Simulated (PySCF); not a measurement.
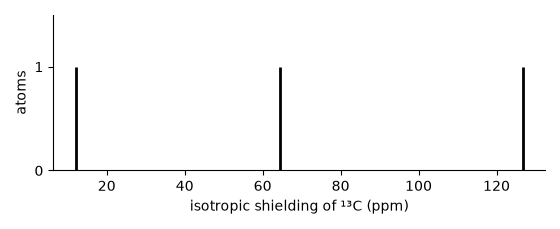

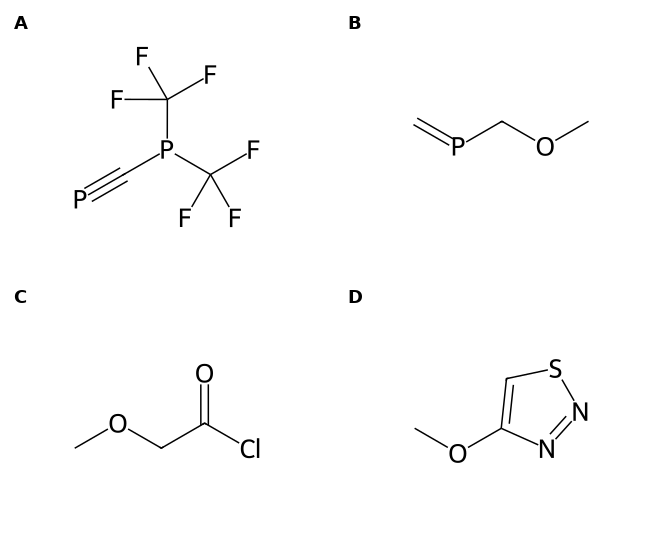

The sticks are computed shieldings of one of the molecules, for one fixed geometry (GFN2-xTB) with near-equal lines merged to their mean. Low shielding means a high chemical shift. Method: GIAO PBE0/pcSseg-1 NMR shielding, non-relativistic, gas phase (PySCF 2.14.0).

Match the spectrum to a structure.

Answer. D, `COc1csnn1`. Its 3 C atoms give lines at 12.0, 64.6, 126.7 ppm.

The geometry is semi-empirical. Around P such bond lengths and angles can be off by a tenth of an ångström or more and by several degrees, and values that hang on the shape move with them.

Cost: 4 timed runs behind this (PBE0/pcSseg-1 NMR shielding; inputs of 11 to 12 atoms) needed 8.7 to 32 s of wall time each, on one thread (processor not recorded).
